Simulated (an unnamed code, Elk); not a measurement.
# Optical response of InF (model structure)

Aim: the dielectric function of InF (model structure), and the optical constants that follow from it. The structure is a model built here, which may or may not match a known phase. It was built so: All Cl replaced by F and Tl replaced by In in the Pm-3m structure of TlCl. The cell is first relaxed with the unnamed code.

Calculated with Elk 11.2.3 (patched build); DFT, PBE, all-electron APW+lo, Dirac cores, scalar-relativistic bands, independent-particle optical response without local fields.

## (1) The starting structure

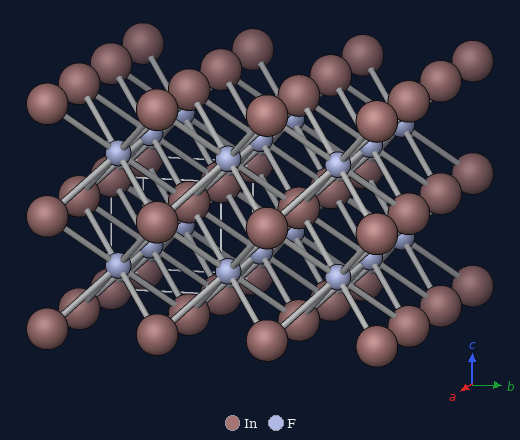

The cell as given, slightly off an axis (indium brown, fluorine light blue). 3×3×2 cells are drawn. Some periodic images of atoms are drawn too.

## (2) Relaxation

Spectra hang on bond lengths, so the cell is first brought to its minimum.

This step: DFT, PBE, plane-wave PAW, default files, scalar-relativistic, relaxation (unnamed code).

The input, input.yaml:

```yaml
crystal:
  lattice:
    - [3.16343806, 0.0, 0.0]
    - [0.0, 3.16343806, 0.0]
    - [0.0, 0.0, 3.16343806]
  atoms:
    - { symbol: In, position: [0.0, 0.0, 0.0] }
    - { symbol: F, position: [0.5, 0.5, 0.5] }
kpoints:
  mp_grid: { grid: [7, 7, 7] }
scf:
  occupations: { method: fermi_dirac, width: 0.05 }
hamiltonian:
  xc: pbe
output:
  forces: true
  stress: true
relax:
  f_tol: 0.02
  max_steps: 50
  cell: {}
```

On the command line:

```
> dft run input.yaml --threads 2 --pin off --max-ram 5120MiB --backend cpu --events-out ev --progress --plain --runs-dir out
```

Numbers of over 12 decimals in the logs are rounded to 6 here.

What it wrote:

```text
Engine: dft, x86_64-unknown-linux-gnu
Pseudopotentials: kind: paw
Pseudopotential: In, paw, valence charge 13, recommended cutoff 420 eV (normal), In.paw
Pseudopotential: F, paw, valence charge 7, recommended cutoff 420 eV (normal), F.paw
Functional definition: PBE
  parameter kappa = 0.804
  parameter beta = 0.066725
  exchange = pbe_x(kappa = kappa, mu = beta*pi^2/3)
  correlation = pbe_c(beta = beta)
Crystal: 2 atoms, lattice volume = 31.658 Å³
Basis set: ecut = 420 eV, 619 PW (Γ), exchange–correlation on 48×48×48 points (8 copies of the dense FFT grid, shifted against one another)
Bands: 14, of which v1, the nominal top of the filled ones, is band 10 counted from 1 (9 counted from 0)
Symmetry: 48 space group operations
Space group: Pm-3m (ITA 221), of the structure as read, at distance tolerance 3.2e-5 Å
k-points: 20 of 343
Non-local potential: In, projectors of the file, l = 0: 2, l = 1: 2, l = 2: 2, l = 3: 2
Non-local potential: F, projectors of the file, l = 0: 2, l = 1: 2, l = 2: 1
PAW form: soft (Blöchl's): semilocal exchange-correlation on the pseudo side does not see the compensation charge
PAW one-centre angular grid: In, 590 points (default); XC on 64 Gauss nodes
PAW one-centre angular grid: F, 110 points (default); XC on 64 Gauss nodes
Initial density: superposition of atomic densities (neutral atoms: chi_scale 0, normalization atom), corrected by the library's trained network
Initial wavefunctions: pseudopotential atomic-orbital guess
Functional: x = pbe(κ = 0.804, μ = 0.219515), c = pbe(β = 0.066725)
SCF iter   1: F=—  HF=-6406.164738 eV  |F-HF|=—  |Δ(HF+E_count)|=         —  Δρ=1.15e-3  dr2=3.51e-4  ethr=1.77e-3  ⟨swp⟩=5.8  Hψ=1500  notcnv=0
preconditioner: auto → none  [insulator: Δε(μ)=0.359 eV  Ē_g=18.169 eV  σ=0.050 eV  W_gap=0.95  n_scr=6 (ndim 8)  ℏωp=29.5 eV  f_vac=0.000  D(μ)=0.04/eV (n_scr^D=0)  ε∞_Penn≈3.6]
SCF iter   2: F=—  HF=-6406.164325 eV  |F-HF|=—  |Δ(HF+E_count)|=   4.12e-4  Δρ=7.63e-4  dr2=7.79e-5  ethr=1.76e-6  ⟨swp⟩=2.1  Hψ=582  notcnv=0
SCF iter   3: F=—  HF=-6406.164382 eV  |F-HF|=—  |Δ(HF+E_count)|=   5.64e-5  Δρ=2.87e-4  dr2=1.38e-5  ethr=3.89e-7  ⟨swp⟩=2.5  Hψ=421  notcnv=0
SCF iter   4: F=—  HF=-6406.164404 eV  |F-HF|=—  |Δ(HF+E_count)|=   2.26e-5  Δρ=3.01e-5  dr2=1.63e-7  ethr=6.90e-8  ⟨swp⟩=2.0  Hψ=367  notcnv=0
iter 5 did not close the SCF: its close was put off for the readings that it lacked (scf_convergence_deferred on its scf_iter line)
SCF iter   5: F=-6406.164404 eV  HF=-6406.164404 eV  |F-HF|=6.61e-10  |Δ(HF+E_count)|=   3.48e-8  Δρ=4.74e-6  dr2=3.55e-9  ethr=8.15e-10  ⟨swp⟩=2.1  Hψ=406  notcnv=0
SCF iter   6: F=-6406.164404 eV  HF=-6406.164404 eV  |F-HF|=6.28e-11  |Δ(HF+E_count)|=  5.82e-11  Δρ=5.69e-7  dr2=7.14e-11  ethr=1.78e-11  ⟨swp⟩=1.9  Hψ=893  notcnv=0
SCF 1 converged in 6 iterations: F = -6406.164404 eV  dr2 = 7.14e-11
  greatest PAW one-centre occupation: 0.985 electrons in one spin orbital (limit 2), on the In atom at site 0 (counted from 0), in its partial waves of l = 2
relax step   1: F+E_penalty+E_count = -6406.16440444 eV  Δ(F+E_penalty+E_count) = +0.000e0 eV  max|allowed force component| = 1.063e-29 eV/Å  Δτ_max = 0.0000 Å  P = +11.492 GPa  Ω = 31.658 Å³  (6 SCF iters, dr2 threshold 1.00e-7 eV, accepted)
Crystal: 2 atoms, lattice volume = 36.517 Å³
Basis set: ecut = 420 eV, 739 PW (Γ), exchange–correlation on 48×48×48 points (8 copies of the dense FFT grid, shifted against one another)
Initial density: handed on by an earlier stage of this run
Initial wavefunctions: those handed on with the density
iter 1 solved again at ethr=8.27e-4 eV; its pass at ethr=3.10e-3 eV (dr2=1.65e-1 eV) is discarded
SCF iter   1: F=—  HF=-6406.368640 eV  |F-HF|=—  |Δ(HF+E_count)|=         —  Δρ=1.79e-2  dr2=1.65e-1  ethr=8.27e-4  ⟨swp⟩=1.0  Hψ=2097  notcnv=0
preconditioner: auto → none  [insulator: Δε(μ)=0.592 eV  Ē_g=17.355 eV  σ=0.050 eV  W_gap=0.99  n_scr=6 (ndim 8)  ℏωp=27.5 eV  f_vac=0.000  D(μ)=0.00/eV (n_scr^D=0)  ε∞_Penn≈3.5]
SCF iter   2: F=—  HF=-6406.324499 eV  |F-HF|=—  |Δ(HF+E_count)|=   4.41e-2  Δρ=5.38e-3  dr2=1.56e-2  ethr=8.25e-4  ⟨swp⟩=2.3  Hψ=410  notcnv=0
SCF iter   3: F=—  HF=-6406.318496 eV  |F-HF|=—  |Δ(HF+E_count)|=   6.00e-3  Δρ=9.00e-4  dr2=4.19e-4  ethr=7.82e-5  ⟨swp⟩=1.9  Hψ=456  notcnv=0
SCF iter   4: F=—  HF=-6406.318338 eV  |F-HF|=—  |Δ(HF+E_count)|=   1.58e-4  Δρ=2.09e-4  dr2=1.16e-5  ethr=2.09e-6  ⟨swp⟩=2.8  Hψ=447  notcnv=0
SCF iter   5: F=—  HF=-6406.318285 eV  |F-HF|=—  |Δ(HF+E_count)|=   5.30e-5  Δρ=4.58e-5  dr2=4.88e-7  ethr=5.78e-8  ⟨swp⟩=2.0  Hψ=436  notcnv=0
SCF iter   6: F=-6406.318286 eV  HF=-6406.318286 eV  |F-HF|=1.70e-8  |Δ(HF+E_count)|=   6.20e-7  Δρ=1.18e-5  dr2=2.04e-8  ethr=1.00e-9  ⟨swp⟩=4.7  Hψ=888  notcnv=0
SCF 2 converged in 6 iterations: F = -6406.318286 eV  dr2 = 2.04e-8
  greatest PAW one-centre occupation: 0.984 electrons in one spin orbital (limit 2), on the In atom at site 0 (counted from 0), in its partial waves of l = 2
relax step   2: F+E_penalty+E_count = -6406.31828589 eV  Δ(F+E_penalty+E_count) = -1.539e-1 eV  max|allowed force component| = 1.039e-29 eV/Å  Δτ_max = 0.0000 Å  P = +0.588 GPa  Ω = 36.517 Å³  energy of the carried Pulay correction = -1.262e-2 eV  (6 SCF iters, dr2 threshold 2.00e-7 eV, accepted)
Crystal: 2 atoms, lattice volume = 36.822 Å³
iter 1 solved again at ethr=3.18e-6 eV; its pass at ethr=3.10e-3 eV (dr2=6.37e-4 eV) is discarded
SCF iter   1: F=—  HF=-6406.318415 eV  |F-HF|=—  |Δ(HF+E_count)|=         —  Δρ=1.09e-3  dr2=5.88e-4  ethr=3.18e-6  ⟨swp⟩=2.0  Hψ=1820  notcnv=0
preconditioner: auto → none  [insulator: Δε(μ)=0.745 eV  Ē_g=17.262 eV  σ=0.050 eV  W_gap=1.00  n_scr=6 (ndim 8)  ℏωp=27.4 eV  f_vac=0.000  D(μ)=0.00/eV (n_scr^D=0)  ε∞_Penn≈3.5]
SCF iter   2: F=—  HF=-6406.318265 eV  |F-HF|=—  |Δ(HF+E_count)|=   1.50e-4  Δρ=3.29e-4  dr2=5.89e-5  ethr=2.94e-6  ⟨swp⟩=1.6  Hψ=305  notcnv=0
SCF iter   3: F=—  HF=-6406.318195 eV  |F-HF|=—  |Δ(HF+E_count)|=   6.96e-5  Δρ=5.52e-5  dr2=1.20e-6  ethr=2.94e-7  ⟨swp⟩=1.6  Hψ=301  notcnv=0
iter 4 did not close the SCF: its close was put off for the readings that it lacked (scf_convergence_deferred on its scf_iter line)
SCF iter   4: F=-6406.318195 eV  HF=-6406.318195 eV  |F-HF|=1.15e-8  |Δ(HF+E_count)|=   3.65e-7  Δρ=9.09e-6  dr2=2.32e-8  ethr=5.98e-9  ⟨swp⟩=2.6  Hψ=437  notcnv=0
iter 5 did not close the SCF: its close was put off for the readings that it lacked (scf_convergence_deferred on its scf_iter line)
SCF iter   5: F=-6406.318195 eV  HF=-6406.318195 eV  |F-HF|=1.32e-9  |Δ(HF+E_count)|=   2.79e-9  Δρ=2.38e-6  dr2=1.02e-9  ethr=1.16e-10  ⟨swp⟩=2.0  Hψ=439  notcnv=0
SCF iter   6: F=-6406.318195 eV  HF=-6406.318195 eV  |F-HF|=7.28e-12  |Δ(HF+E_count)|=   1.52e-9  Δρ=1.53e-7  dr2=8.86e-12  ethr=5.12e-12  ⟨swp⟩=1.0  Hψ=728  notcnv=0
SCF 3 converged in 6 iterations: F = -6406.318195 eV  dr2 = 8.86e-12
relax step   3: F+E_penalty+E_count = -6406.31819509 eV  Δ(F+E_penalty+E_count) = +9.080e-5 eV  max|allowed force component| = 1.985e-29 eV/Å  Δτ_max = 0.0000 Å  P = +0.088 GPa  Ω = 36.822 Å³  energy of the carried Pulay correction = -1.335e-2 eV  (6 SCF iters, dr2 threshold 2.00e-7 eV, accepted)
[...]
relax step   4: F+E_penalty+E_count = -6406.31808119 eV  Δ(F+E_penalty+E_count) = +1.139e-4 eV  max|allowed force component| = 1.032e-29 eV/Å  Δτ_max = 0.0000 Å  P = +0.001 GPa  Ω = 36.876 Å³  energy of the carried Pulay correction = -1.348e-2 eV  (6 SCF iters, dr2 threshold 1.92e-8 eV, accepted)
[...]
relax step   5: F+E_penalty+E_count = -6406.35135766 eV  Δ(F+E_penalty+E_count) = -3.328e-2 eV  max|allowed force component| = 1.703e-29 eV/Å  Δτ_max = 0.0000 Å  P = +1.390 GPa  Ω = 36.876 Å³  stress off target by 1.39e0 GPa  SCF on the basis re-selected at this cell (its energy is not comparable with the rows above)  (6 SCF iters)
[...]
relax step   6: F+E_penalty+E_count = -6406.35377430 eV  Δ(F+E_penalty+E_count) = -2.417e-3 eV  max|allowed force component| = 4.339e-30 eV/Å  Δτ_max = 0.0000 Å  P = +0.367 GPa  Ω = 37.743 Å³  energy of the carried Pulay correction = -2.279e-3 eV  (6 SCF iters, dr2 threshold 2.00e-7 eV, accepted)
[...]
relax step   7: F+E_penalty+E_count = -6406.35303730 eV  Δ(F+E_penalty+E_count) = +7.370e-4 eV  max|allowed force component| = 1.216e-29 eV/Å  Δτ_max = 0.0000 Å  P = -0.034 GPa  Ω = 38.116 Å³  energy of the carried Pulay correction = -3.399e-3 eV  (6 SCF iters, dr2 threshold 2.00e-7 eV, accepted)
iter 1 solved again at ethr=2.43e-7 eV; its pass at ethr=3.10e-3 eV (dr2=4.86e-5 eV) is discarded
SCF iter   1: F=—  HF=-6406.356558 eV  |F-HF|=—  |Δ(HF+E_count)|=         —  Δρ=3.13e-4  dr2=5.73e-6  ethr=2.43e-7  ⟨swp⟩=2.6  Hψ=2202  notcnv=0
preconditioner: auto → none  [insulator: Δε(μ)=0.871 eV  Ē_g=17.071 eV  σ=0.050 eV  W_gap=1.00  n_scr=6 (ndim 8)  ℏωp=26.9 eV  f_vac=0.000  D(μ)=0.00/eV (n_scr^D=0)  ε∞_Penn≈3.5]
SCF iter   2: F=—  HF=-6406.356535 eV  |F-HF|=—  |Δ(HF+E_count)|=   2.29e-5  Δρ=1.27e-4  dr2=7.40e-7  ethr=2.87e-8  ⟨swp⟩=2.0  Hψ=475  notcnv=0
SCF iter   3: F=—  HF=-6406.356546 eV  |F-HF|=—  |Δ(HF+E_count)|=   1.15e-5  Δρ=2.53e-5  dr2=3.05e-8  ethr=3.70e-9  ⟨swp⟩=2.0  Hψ=475  notcnv=0
SCF iter   4: F=—  HF=-6406.356547 eV  |F-HF|=—  |Δ(HF+E_count)|=   2.35e-7  Δρ=1.97e-6  dr2=8.02e-10  ethr=1.53e-10  ⟨swp⟩=2.0  Hψ=480  notcnv=0
SCF iter   5: F=—  HF=-6406.356547 eV  |F-HF|=—  |Δ(HF+E_count)|=  4.27e-11  Δρ=5.05e-7  dr2=4.46e-11  ethr=4.01e-12  ⟨swp⟩=2.0  Hψ=429  notcnv=0
SCF iter   6: F=-6406.356547 eV  HF=-6406.356547 eV  |F-HF|=2.73e-12  |Δ(HF+E_count)|=  6.46e-11  Δρ=6.96e-8  dr2=7.66e-13  ethr=1.00e-12  ⟨swp⟩=5.8  Hψ=1056  notcnv=0
SCF 8 converged in 6 iterations: F = -6406.356547 eV  dr2 = 7.66e-13
relax step   8: F+E_penalty+E_count = -6406.35654669 eV  Δ(F+E_penalty+E_count) = -3.509e-3 eV  max|allowed force component| = 1.387e-29 eV/Å  Δτ_max = 0.0000 Å  P = -0.007 GPa  Ω = 38.116 Å³  stress off target by 6.57e-3 GPa  SCF on the basis re-selected at this cell (its energy is not comparable with the rows above)  (6 SCF iters)
basis re-selected at this cell: Δ(F+E_penalty+E_count) = -3.509e-3 eV, ΔP = +0.028 GPa vs the last step (what re-selecting the basis moved, of the pressure what is left beyond the Pulay correction that the steps carried, after the strain that the cell walked since its last selection, with what the two solves' SCF thresholds leave and, on support functions, any second-order correction that the steps lacked; it is no m [...]
SCF converged after 6 iterations
Free energy (F): -6406.356547 eV
Harris-Foulkes:  -6406.356547 eV  (|F-HF|=2.73e-12)
Internal energy: -6406.356540 eV  (E = F + TS)
E sigma→0 (E₀):  -6406.356543 eV
Entropy (-TS):   -0.000006 eV (-0.003 meV/atom)
Fermi energy:    7.307435 eV
--- Per-component energies (eV) ---
  E_band       = -70.921274
  E_kinetic    = 443.925908
  E_local      = -1625.144478  (includes V_loc(G=0)·N_el)
  E_nonlocal   = 439.290901
  E_hartree    = 616.249237
  E_xc         = -296.053009
  E_vxc        = -202.119706  (∫ρ·V_xc dr)
  E_paw        = -4349.117574  (= ΣΔE_a)
  E_vpaw       = -359.374448  (= ΣTr[D̂ρ^β])
  E_aug_tail   = 0.002070  (compensation charges beyond the density's cutoff)
  E_ewald      = -1635.509595
  E_smearing   = -0.000006  (= −TS)
  E_closure    = 0.000000  (closes the sum)
  Σ components = -6406.356547   (vs F -6406.356547, Δ=0.00e0)
--- Forces (eV/Å), atoms counted from 1 ---
  atom   1  In    -0.00000000     0.00000000     0.00000000
  atom   2  F     -0.00000000     0.00000000     0.00000000
  max |Σ_I F_I| component: 3.12e-29 eV/Å
--- Stress (GPa, compression-positive) ---
       -0.006567      -0.000000      -0.000000
       -0.000000      -0.006567      -0.000000
       -0.000000      -0.000000      -0.006567
  P = ⅓ Tr σ = -0.0066 GPa (-0.066 kbar)
--- Relaxed structure (6 steps of the walk, 6 accepted, 2 SCFs on fresh bases) ---
  F+E_penalty+E_count = -6406.35654669 eV   max|allowed force component| = 1.387e-29 eV/Å   (the final SCF, on the basis selected at the relaxed cell)
  cell:  # Å, volume = 38.1162 Å³
    - [3.365400, 0, 0]
    - [0, 3.365400, 0]
    - [0, 0, 3.365400]
  atoms:
    - { symbol: In, position: [0, 0, 0] }
    - { symbol: F, position: [0.500000, 0.500000, 0.500000] }
```

Elapsed: 3.5 s, on 2 threads of Intel Xeon Platinum 8488C (Sapphire Rapids), shared host; peak memory 0.35 GiB.

Step by step:

```tsv
step	energy less that of the first step (eV)	largest force component (eV/Å)	pressure (GPa)	volume (Å³)
1	0.0000	0.0000	11.49	31.66
2	-0.1539	0.0000	0.59	36.52
3	-0.1538	0.0000	0.09	36.82
4	-0.1537	0.0000	0.00	36.88
5*	-0.1870	0.0000	1.39	36.88
6	-0.1894	0.0000	0.37	37.74
7	-0.1886	0.0000	-0.03	38.12
8*	-0.1921	0.0000	-0.01	38.12
```

Relaxation steps marked * repeat the geometry before them on a plane-wave basis chosen anew for their cell, so energy and pressure can jump there.

Forces are held to the 48 operations that the run works with; a distortion that breaks them can't arise in this run.

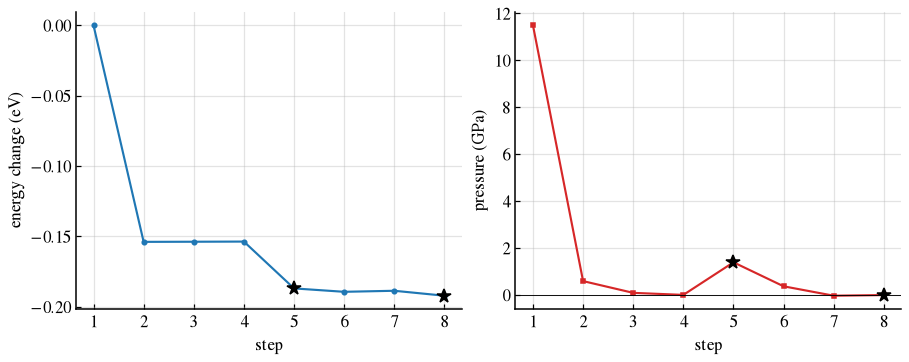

Energy and pressure along the relaxation. Stars mark steps on a basis chosen anew.

```tsv
conventional cell, symmetrised	before	after	change
a (Å)	3.163	3.365	+6.4 %
b (Å)	3.163	3.365	+6.4 %
c (Å)	3.163	3.365	+6.4 %
volume (Å³/atom)	15.83	19.06	+20.4 %
```

The relaxed structure:

```
In F
1.0
     3.36540    0.00000    0.00000
     0.00000    3.36540    0.00000
     0.00000    0.00000    3.36540
In F
1 1
Direct
  0.00000 0.00000 0.00000
  0.50000 0.50000 0.50000
```

The relaxation ends with a pressure of -0.01 GPa.

[end of part 1 of 2]

[Machine, clock and banner lines and Python warnings are left out of the logs.]

[Logs are printed without paths, hosts, clocks, repeated set-up lines and the standing remarks that a program may print on its own settings, such as how far it seeks lower states.]

[Hosts, paths, dates, database ids (printed as entryN), source tags and the programs' standing remarks are cut or masked in the printed files.]
